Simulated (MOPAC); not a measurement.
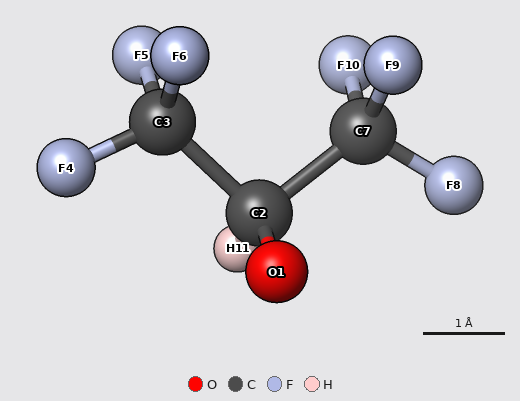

**Figure 1.** The structure (ball-and-stick view, seen at a tilt; atoms are numbered from 1 in the order of the input). Bond lengths as drawn: C–C 1.67 Å, C–F 1.34 to 1.35 Å, C–H 1.12 Å and C–O 1.25 Å.

# Frequency calculation of C3HF6O (charge −1) (part 1 of 3)

C3HF6O, charge −1, SMILES [O-]C(C(F)(F)F)C(F)(F)F, computed with RM1, RHF (MOPAC 23.2.5).

The geometry was optimised with RM1.

### Input (calc.mop)
```
RM1 SINGLET FORCE THERMO(298,398,100) CHARGE=-1 THREADS=1 AUX(PRECISION=6)
job C3HF6O

O     -1.499457 1    -1.114878 1     0.362985 1
C     -0.491177 1    -0.681699 1    -0.239171 1
C     -0.643843 1     0.934063 1    -0.638636 1
F     -1.661215 1     1.166765 1    -1.488775 1
F      0.424100 1     1.461415 1    -1.268268 1
F     -0.868104 1     1.768576 1     0.386840 1
C      0.853843 1    -0.619039 1     0.751193 1
F      1.228555 1    -1.831991 1     1.198648 1
F      0.725315 1     0.121523 1     1.861771 1
F      1.965816 1    -0.140418 1     0.160014 1
H     -0.122338 1    -1.166272 1    -1.177882 1
```

Launch command:
```bash
mopac calc.mop
```

### What the program printed
```
MOPAC v23.2.5
RM1 CALCULATION RESULTS

 *  RM1        - The RM1 Hamiltonian to be used
 *  SINGLET    - SPIN STATE DEFINED AS A SINGLET
 *
 *
 *
 *                 CHARGE ON SYSTEM = -1
 *
 *
 *
 *  FORCE      - FORCE CALCULATION SPECIFIED
 *  THREADS=1  - MULTI-THREADING NOT USED
 *  AUX        - OUTPUT AUXILIARY INFORMATION
 *  THERMO     - THERMODYNAMIC QUANTITIES TO BE CALCULATED
RM1 SINGLET FORCE THERMO(298,398,100) CHARGE=-1 THREADS=1 AUX(PRECISION=6)
 job C3HF6O

   ATOM   CHEMICAL          X               Y               Z
  NUMBER   SYMBOL      (ANGSTROMS)     (ANGSTROMS)     (ANGSTROMS)

     1       O         -1.49945700  *  -1.11487800  *   0.36298500  *
     2       C         -0.49117700  *  -0.68169900  *  -0.23917100  *
     3       C         -0.64384300  *   0.93406300  *  -0.63863600  *
     4       F         -1.66121500  *   1.16676500  *  -1.48877500  *
     5       F          0.42410000  *   1.46141500  *  -1.26826800  *
     6       F         -0.86810400  *   1.76857600  *   0.38684000  *
     7       C          0.85384300  *  -0.61903900  *   0.75119300  *
     8       F          1.22855500  *  -1.83199100  *   1.19864800  *
     9       F          0.72531500  *   0.12152300  *   1.86177100  *
    10       F          1.96581600  *  -0.14041800  *   0.16001400  *
    11       H         -0.12233800  *  -1.16627200  *  -1.17788200  *

          CARTESIAN COORDINATES

    NO.       ATOM           X           Y           Z

     1         O         -1.4995     -1.1149      0.3630
     2         C         -0.4912     -0.6817     -0.2392
     3         C         -0.6438      0.9341     -0.6386
     4         F         -1.6612      1.1668     -1.4888
     5         F          0.4241      1.4614     -1.2683
     6         F         -0.8681      1.7686      0.3868
     7         C          0.8538     -0.6190      0.7512
     8         F          1.2286     -1.8320      1.1986
     9         F          0.7253      0.1215      1.8618
    10         F          1.9658     -0.1404      0.1600
    11         H         -0.1223     -1.1663     -1.1779

           Empirical Formula: C3 H O F6  =    11 atoms

      MOLECULAR POINT GROUP   :   Cs

 SINGLET STATE CALCULATION

      RHF CALCULATION, NO. OF DOUBLY OCCUPIED LEVELS = 31

          HEAT OF FORMATION =    -409.703906 KCALS/MOLE

          CARTESIAN COORDINATE DERIVATIVES

   NUMBER  ATOM         X            Y            Z

     1       O      0.008387     0.011527    -0.011109
     2       C      0.011955    -0.001665     0.004378
     3       C     -0.006522     0.002983    -0.007610
     4       F     -0.017541     0.004079     0.006401
     5       F      0.007468    -0.004717     0.008698
     6       F     -0.005267     0.003559    -0.001569
     7       C      0.004139    -0.009036    -0.006067
     8       F      0.000438     0.010601     0.004496
     9       F      0.006667     0.004027     0.004473
    10       F     -0.007538    -0.009374     0.002261
    11       H     -0.002186    -0.011984    -0.004352

 DIPOLE           X         Y         Z       TOTAL
 POINT-CHG.    -6.727    -2.891    -4.279     8.481
 HYBRID         1.018     0.502     0.743     1.356
 SUM           -5.709    -2.389    -3.536     7.128

          GRADIENT NORM =   0.04277

          MOLECULAR WEIGHT =  167.03

          ROTATIONAL CONSTANTS IN CM(-1)

          A =    0.07141290   B =    0.03396505   C =    0.03013945

           PRINCIPAL MOMENTS OF INERTIA IN UNITS OF 10**(-40)*GRAM-CM**2

          A =      391.9845   B =      824.1634   C =      928.7746

          ORIENTATION OF MOLECULE IN FORCE CALCULATION

    NO.       ATOM         X         Y         Z

     1          O      -1.7982   -0.5014   -0.7419
     2          C      -0.5464   -0.5014   -0.7419
     3          C       0.0819    1.0474   -0.7419
     4          F      -0.2481    1.7436   -1.8457
     5          F       1.4275    1.1088   -0.7173
     6          F      -0.3032    1.8319    0.2752
     7          C       0.0823   -1.0791    0.6951
     8          F      -0.2509   -2.3617    0.9314
     9          F      -0.2992   -0.4255    1.8021
    10          F       1.4280   -1.0829    0.7590
    11          H       0.0346   -1.0369   -1.5342

    FIRST DERIVATIVES WILL BE USED IN THE CALCULATION OF SECOND DERIVATIVES

          ESTIMATED TIME TO COMPLETE CALCULATION =        0.00 SECONDS

    FOR POINT-GROUP Cs   THERE ARE   2 UNIQUE SYMMETRY FUNCTIONS.

 STEP:   1 TIME =     0.00 SECS, INTEGRAL =      0.00 TIME LEFT: 172800.00
 STEP:   2 TIME =     0.00 SECS, INTEGRAL =      0.01 TIME LEFT: 172799.99
 STEP:   3 TIME =     0.00 SECS, INTEGRAL =      0.01 TIME LEFT: 172799.99
 STEP:   4 TIME =     0.00 SECS, INTEGRAL =      0.02 TIME LEFT: 172799.98
 STEP:   5 TIME =     0.00 SECS, INTEGRAL =      0.02 TIME LEFT: 172799.98
 STEP:   6 TIME =     0.00 SECS, INTEGRAL =      0.02 TIME LEFT: 172799.98
 STEP:   7 TIME =     0.00 SECS, INTEGRAL =      0.03 TIME LEFT: 172799.97
 STEP:   8 TIME =     0.00 SECS, INTEGRAL =      0.03 TIME LEFT: 172799.97
 STEP:   9 TIME =     0.00 SECS, INTEGRAL =      0.04 TIME LEFT: 172799.96
 STEP:  10 TIME =     0.00 SECS, INTEGRAL =      0.04 TIME LEFT: 172799.96
 STEP:  11 TIME =     0.00 SECS, INTEGRAL =      0.04 TIME LEFT: 172799.96
 STEP:  12 TIME =     0.00 SECS, INTEGRAL =      0.04 TIME LEFT: 172799.96
 STEP:  13 TIME =     0.00 SECS, INTEGRAL =      0.04 TIME LEFT: 172799.96
 STEP:  14 TIME =     0.00 SECS, INTEGRAL =      0.05 TIME LEFT: 172799.95
 STEP:  15 TIME =     0.00 SECS, INTEGRAL =      0.05 TIME LEFT: 172799.95
 STEP:  16 TIME =     0.00 SECS, INTEGRAL =      0.05 TIME LEFT: 172799.95
 STEP:  17 TIME =     0.00 SECS, INTEGRAL =      0.05 TIME LEFT: 172799.95
 STEP:  18 TIME =     0.00 SECS, INTEGRAL =      0.06 TIME LEFT: 172799.94
 STEP:  19                       INTEGRAL =      0.06 TIME LEFT: 172799.94
 STEP:  20                       INTEGRAL =      0.06 TIME LEFT: 172799.94
 STEP:  21                       INTEGRAL =      0.06 TIME LEFT: 172799.94
 STEP:  22                       INTEGRAL =      0.06 TIME LEFT: 172799.94
 STEP:  23                       INTEGRAL =      0.06 TIME LEFT: 172799.94
 STEP:  24                       INTEGRAL =      0.06 TIME LEFT: 172799.94
 STEP:  25                       INTEGRAL =      0.06 TIME LEFT: 172799.94
 STEP:  26                       INTEGRAL =      0.06 TIME LEFT: 172799.94
 STEP:  27                       INTEGRAL =      0.06 TIME LEFT: 172799.94
 STEP:  28                       INTEGRAL =      0.06 TIME LEFT: 172799.94
 STEP:  29                       INTEGRAL =      0.06 TIME LEFT: 172799.94
 STEP:  30                       INTEGRAL =      0.06 TIME LEFT: 172799.94
 STEP:  31 TIME =     0.00 SECS, INTEGRAL =      0.06 TIME LEFT: 172799.94
 STEP:  32 TIME =     0.00 SECS, INTEGRAL =      0.07 TIME LEFT: 172799.93
 STEP:  33 TIME =     0.00 SECS, INTEGRAL =      0.07 TIME LEFT: 172799.93

(To convert to Hartree/Bohr^2, multiply by (10^(-21) x N x a0^2)/(4.184 x 627.51) =  0.0642)

           FORCE MATRIX IN MILLIDYNES/ANGSTROM

                  O  1       C  2       C  3       F  4       F  5       F  6
 ------------------------------------------------------------------------------
     O    1  13.397783
     C    2  11.243962  15.013521
     C    3   1.189562   0.873010  20.918278
     F    4   0.146782   0.534862   9.392192  12.102227
     F    5   0.181111   0.494981   9.256615   2.146983  12.040386
     F    6   0.131384   0.535571   9.785652   2.088611   2.096063  12.464543
     C    7   1.188247   0.872756   0.630003   0.070921   0.130828   0.111803
     F    8   0.146949   0.534977   0.070874   0.048011   0.021915   0.019170
     F    9   0.131169   0.534764   0.112468   0.019169   0.032560   0.058889
     F   10   0.180461   0.495084   0.130626   0.021921   0.070142   0.032504
     H   11   0.753525   3.733368   0.501536   0.036783   0.063591   0.080988

                  C  7       F  8       F  9       F 10       H 11
 ------------------------------------------------------------------
     C    7  20.918278
     F    8   9.392192  12.102227
     F    9   9.785652   2.088611  12.464543
     F   10   9.256615   2.146983   2.096063  12.040386
     H   11   0.501918   0.036666   0.080794   0.063928   4.547046

          HEAT OF FORMATION =    -409.703906 KCALS/MOLE

          ZERO POINT ENERGY      33.312 KCAL/MOL

           NORMAL COORDINATE ANALYSIS (Total motion = 1 Angstrom)

   Root No.       1         2         3         4         5         6         7         8

                 1 A"      1 A'      2 A'      3 A'      2 A"      3 A"      4 A'      4 A"

                  29.9      44.2     123.7     219.0     229.6     243.2     269.9     302.8

           1    0.0000   -0.0660    0.0555    0.0072   -0.0000   -0.0000   -0.0224   -0.0000
           2   -0.0159    0.0782    0.0251    0.1111    0.1758   -0.0416    0.0113    0.1383
           3    0.0108    0.1158    0.0371    0.1642   -0.1188    0.0282    0.0167   -0.0935
           4   -0.0000   -0.0659    0.0572    0.0150   -0.0000   -0.0001   -0.0368   -0.0000
           5    0.0036    0.0253    0.0300   -0.0056    0.0371    0.0444   -0.0252    0.0797
           6   -0.0024    0.0375    0.0444   -0.0083   -0.0250   -0.0300   -0.0373   -0.0538
           7   -0.0257   -0.0020    0.0113    0.0367    0.0282   -0.0482   -0.0077   -0.0584
           8    0.0135   -0.0013    0.0429   -0.0413   -0.0477   -0.0090    0.0626   -0.0036
           9    0.0171   -0.0058   -0.0140   -0.0288   -0.0304   -0.0701   -0.0786    0.0349
          10    0.0800    0.0898   -0.0613   -0.0010   -0.0119    0.0403    0.0683   -0.0676
          11   -0.0287   -0.0479   -0.0458   -0.0216   -0.0420    0.1193    0.1967   -0.0359
          12   -0.0420   -0.0635   -0.0504   -0.0042   -0.0148   -0.0193   -0.0269    0.0167
          13   -0.0303   -0.0016    0.0083    0.0305    0.0215   -0.0458   -0.0083   -0.0591
          14    0.0472   -0.0489    0.1207    0.0758    0.0516   -0.1072    0.0360   -0.1131
          15    0.1639    0.0707   -0.0613   -0.0063   -0.0201   -0.0319   -0.0574    0.0260
          16   -0.1585   -0.0348    0.0025   -0.0573   -0.0539   -0.0604   -0.0333   -0.0103
          17    0.0355    0.0663    0.0919   -0.1445   -0.1349   -0.0801    0.0085    0.0706
          18   -0.0506   -0.0708   -0.0554    0.0131    0.0036   -0.0222   -0.0481   -0.0024
          19    0.0257   -0.0019    0.0114    0.0367   -0.0281    0.0481   -0.0077    0.0584
          20   -0.0108   -0.0049   -0.0290   -0.0113    0.0104    0.0617   -0.0963   -0.0337
          21   -0.0189   -0.0034    0.0346   -0.0491    0.0556    0.0345    0.0287   -0.0097
          22   -0.0800    0.0899   -0.0613   -0.0011    0.0119   -0.0404    0.0682    0.0676
          23    0.0282   -0.0410   -0.0298    0.0042   -0.0019    0.0624   -0.0983   -0.0288
          24    0.0424   -0.0681   -0.0614   -0.0218    0.0445   -0.1035    0.1725    0.0271
          25    0.1584   -0.0348    0.0026   -0.0574    0.0540    0.0606   -0.0334    0.0102
          26    0.0602   -0.0904   -0.0857    0.0660   -0.0536   -0.0093   -0.0478    0.0285
          27   -0.0140    0.0351    0.0646   -0.1292    0.1238    0.0826   -0.0100   -0.0646
          28    0.0303   -0.0016    0.0084    0.0304   -0.0215    0.0458   -0.0083    0.0591
          29   -0.1344    0.0839   -0.1019   -0.0342    0.0379   -0.0105   -0.0667   -0.0663
          30   -0.1049   -0.0190    0.0891    0.0680   -0.0404    0.1112    0.0121    0.0952
          31   -0.0000   -0.1350    0.0666   -0.1120    0.0000   -0.0001   -0.0248    0.0000
          32    0.0272    0.0017    0.0323   -0.0460   -0.0954   -0.0191   -0.0142    0.0338
          33   -0.0184    0.0027    0.0477   -0.0680    0.0645    0.0129   -0.0209   -0.0228

   Root No.       9        10        11        12        13        14        15        16

                 5 A'      5 A"      6 A'      6 A"      7 A'      7 A"      8 A'      8 A"

                 436.4     529.8     540.3     564.3     589.9     621.7     710.4     750.4

           1    0.1568    0.0000    0.0016   -0.0000   -0.0542    0.0000   -0.0563    0.0001
           2    0.0442   -0.0452    0.0171   -0.0009   -0.0137   -0.0612   -0.0389    0.0033
           3    0.0654    0.0305    0.0254    0.0007   -0.0202    0.0413   -0.0575   -0.0024
           4    0.1637   -0.0000   -0.0084   -0.0000   -0.0551   -0.0000   -0.0286    0.0001
           5    0.0365    0.1501   -0.0695   -0.0236   -0.0199    0.1570    0.1363   -0.0629
           6    0.0540   -0.1014   -0.1029    0.0160   -0.0294   -0.1061    0.2018    0.0425
           7   -0.0117   -0.0417    0.0296    0.0165    0.0675    0.0642    0.0363    0.0524
           8   -0.0003    0.0217   -0.0206   -0.0162   -0.0340   -0.0117    0.0115    0.1369
           9   -0.0042   -0.0140   -0.0518   -0.0900    0.0533    0.0118   -0.0414   -0.0105
          10   -0.0384    0.0176   -0.0905   -0.0941   -0.0018   -0.0367   -0.0381   -0.0467
          11    0.0302   -0.0423    0.0355    0.0452   -0.0095   -0.0131    0.0216   -0.0053
          12    0.0225   -0.0750    0.0176   -0.0211    0.1006    0.0445   -0.0184   -0.0745
          13   -0.0137   -0.0427    0.0253    0.0127    0.0778    0.0744    0.0486    0.0662
          14   -0.1024    0.0188   -0.0001    0.0018   -0.0070   -0.0153   -0.0093   -0.0544
          15   -0.0127    0.0248    0.0976    0.1206   -0.0519   -0.0033    0.0267    0.0072
          16   -0.0626    0.0575    0.0500    0.0749   -0.0761   -0.0368   -0.0009   -0.0470
          17    0.0086   -0.0347    0.0084   -0.0326    0.0355   -0.0021   -0.0431   -0.0068
          18   -0.0308    0.0639   -0.0669   -0.0594   -0.0531   -0.0428   -0.0314    0.0690
          19   -0.0117    0.0417    0.0296   -0.0165    0.0675   -0.0642    0.0363   -0.0524
          20   -0.0038    0.0210   -0.0404    0.0774    0.0622   -0.0153   -0.0427    0.0608
          21   -0.0018   -0.0149   -0.0384    0.0486   -0.0117    0.0065   -0.0048   -0.1230
          22   -0.0384   -0.0176   -0.0905    0.0940   -0.0018    0.0368   -0.0382    0.0468
          23    0.0096    0.0538    0.0030    0.0365    0.0969   -0.0462   -0.0251    0.0672
          24    0.0365    0.0673    0.0395   -0.0341    0.0287   -0.0045    0.0131    0.0327
          25   -0.0626   -0.0575    0.0501   -0.0749   -0.0760    0.0367   -0.0009    0.0468
          26   -0.0317   -0.0723   -0.0652    0.0429   -0.0626    0.0389   -0.0130   -0.0666
          27   -0.0035    0.0084   -0.0172    0.0524    0.0131    0.0179   -0.0517   -0.0195
          28   -0.0137    0.0427    0.0253   -0.0127    0.0778   -0.0744    0.0485   -0.0662
          29    0.0264   -0.0159    0.0907   -0.1113   -0.0456   -0.0026    0.0283   -0.0269
          30   -0.0997   -0.0267    0.0363   -0.0467   -0.0259    0.0155    0.0013    0.0479
          31    0.1596   -0.0000   -0.0573    0.0000   -0.0887   -0.0000    0.0104    0.0001
          32    0.0279    0.1653   -0.0784   -0.1053   -0.0278    0.1828    0.1335    0.0915
          33    0.0413   -0.1117   -0.1160    0.0712   -0.0412   -0.1235    0.1976   -0.0618

   Root No.      17        18        19        20        21        22        23        24

                 9 A'      9 A"     10 A'     10 A"     11 A'     11 A"     12 A'     12 A"

                 779.3    1102.7    1199.6    1477.6    1486.6    1597.0    1621.3    1632.6
```

Run time: the MOPAC run behind this (11 atoms in its input) needed 0.1 s (wall time) on one thread of Intel Xeon 6975P-C (Granite Rapids). The host was shared, so the time is rough.
